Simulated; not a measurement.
```xyz
6
charge 0, multiplicity 1
N    -1.2147   -0.5253   -0.2538
Si    0.2070    0.1632   -0.2804
O     0.9762    0.2689    0.8774
H    -1.8193   -0.6336   -1.0526
H     1.0238    0.7960   -1.3372
H     0.5759   -0.1038    1.6690
```

Geometry: moved along internal coordinates away from the minimum.

What structure does this define?

Formula H3NOSi. SMILES: `[H]/N=[SiH]/O`. It has no ring. Among its groups: Si–H bond, Si–O bond. All atoms lie on one plane. Coordination: 1 N bent; 1 Si trigonal planar; 1 O bent.

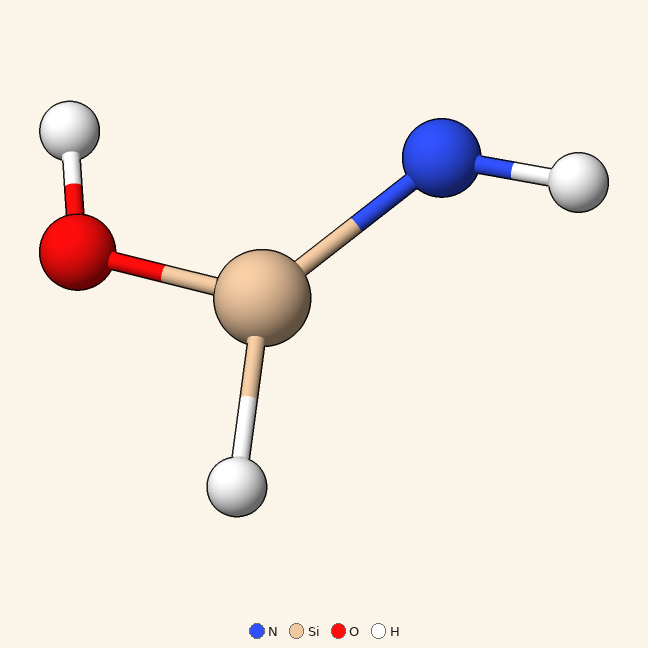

Simulated data, not a measurement (program: the program).

Timing: the PBE0-D4/def2-TZVPP run behind this (6 atoms in its input) took 2.1 s of wall time on 2 threads (processor not recorded). The program was a development build.
